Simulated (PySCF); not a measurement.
C$_{3}$H$_{7}$ClO$_{3}$Si

```json
{"atom": "Cl", "x (Å)": "3.3466", "y (Å)": "-0.0901", "z (Å)": "0.9850"}
{"atom": "Si", "x (Å)": "1.7264", "y (Å)": "-0.0920", "z (Å)": "-0.1473"}
{"atom": "O", "x (Å)": "0.8448", "y (Å)": "-1.3322", "z (Å)": "0.4159"}
{"atom": "C", "x (Å)": "-0.5077", "y (Å)": "-1.5725", "z (Å)": "0.1548"}
{"atom": "C", "x (Å)": "-1.3442", "y (Å)": "-0.2973", "z (Å)": "0.2733"}
{"atom": "O", "x (Å)": "-0.9887", "y (Å)": "0.6381", "z (Å)": "-0.7328"}
{"atom": "C", "x (Å)": "-0.2239", "y (Å)": "1.7130", "z (Å)": "-0.3060"}
{"atom": "O", "x (Å)": "1.0368", "y (Å)": "1.3564", "z (Å)": "0.1494"}
{"atom": "H", "x (Å)": "2.0185", "y (Å)": "-0.2538", "z (Å)": "-1.5640"}
{"atom": "H", "x (Å)": "-0.6154", "y (Å)": "-1.9746", "z (Å)": "-0.8579"}
{"atom": "H", "x (Å)": "-0.8537", "y (Å)": "-2.3126", "z (Å)": "0.8811"}
{"atom": "H", "x (Å)": "-2.4012", "y (Å)": "-0.5423", "z (Å)": "0.1298"}
{"atom": "H", "x (Å)": "-1.2016", "y (Å)": "0.1398", "z (Å)": "1.2668"}
{"atom": "H", "x (Å)": "-0.7182", "y (Å)": "2.2631", "z (Å)": "0.5117"}
{"atom": "H", "x (Å)": "-0.1229", "y (Å)": "2.3650", "z (Å)": "-1.1818"}
```

Geometry: GFN2-xTB.

These are results of PBE0/pcSseg-1, SCF density, gas phase, non-relativistic (PySCF 2.14.0), not measurements.

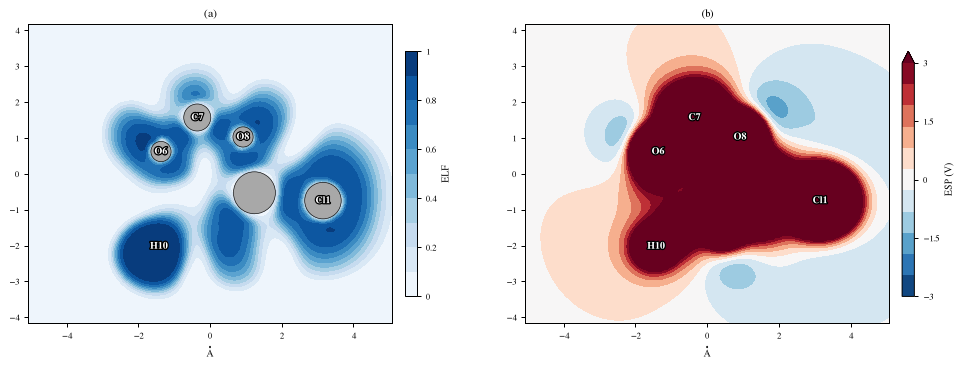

Figure 1. (a) electron localisation function; (b) molecular electrostatic potential on the plane of atoms O6, C7 and O8. Grey discs cover the atomic cores in the ELF map.

> Interpret the plot.

The plane passes through Cl, O, C and H nuclei.
C–O (1.39 Å): the ELF peaks at about 0.90 between the atoms: a shared but strongly polarised pair.
The ELF also peaks beside O3, Cl1, O6 and O8, away from the bonds: lone-pair regions.
In this plane, outside the dense part of the molecule, the potential is most negative (−1.6 V) near O8.

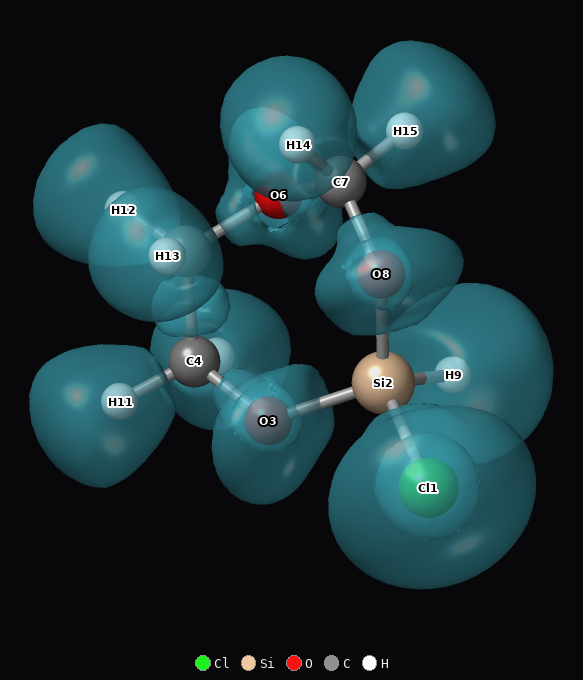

Figure 2. Isosurface of the ELF at 0.75 (cyan), seen at a tilt. Only the valence region is drawn (cores and ρ < 0.01 e/Å³ removed).

> Describe the localisation domains.

At this value the surface marks out one region between bonded C–C atoms (shared pairs), seven regions around hydrogen nuclei, one region on Cl in which the atom's valence shell and bonds are merged and three regions on O in which the atom's valence shell and bonds are merged. Profiles from the grid: C–C (1.53 Å): the ELF peaks at about 0.95 between the atoms; a shared electron pair.

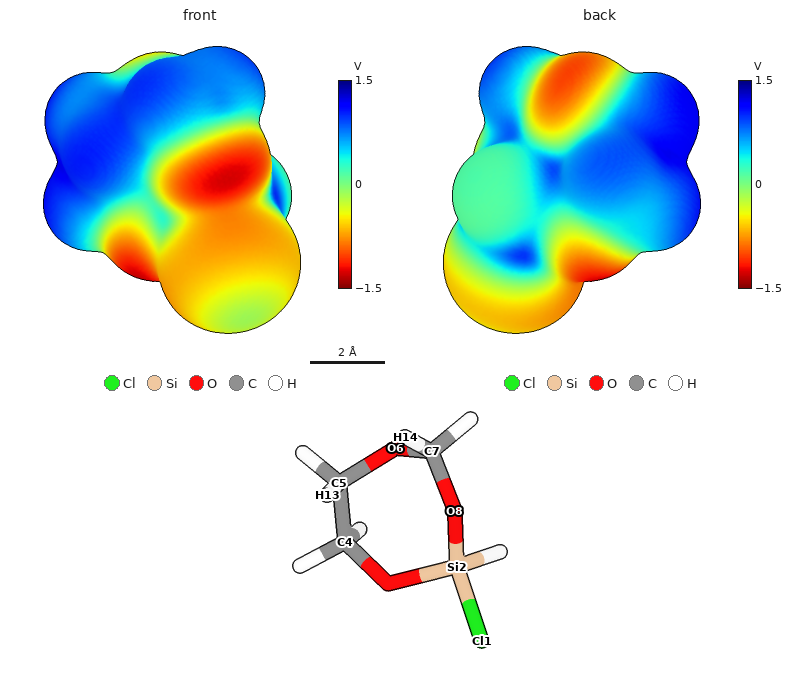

Figure 3. The electrostatic potential painted on the density surface at 0.002 e/bohr³, seen from the front and from behind; the colour scale runs from red (negative) to blue (positive). The bare structure is drawn below in the same view.

> Which sites attract a positive test charge, and which a negative one?

A positive charge is drawn to the negative regions and a negative charge to the positive ones. The most negative region (about −1.3 V) lies over O3 and O8, the most positive (about +1.2 V) over C4, C5 and H12.

> What dipole moment does the calculation give?

Its dipole moment is 3.14 D.

The PBE0/pcSseg-1 NMR shielding run behind this (15 atoms in its input) took 67 s of wall time on one thread of Arm Neoverse N1, with a peak memory of 0.83 GiB. The host was shared with other jobs, which can slow a run.
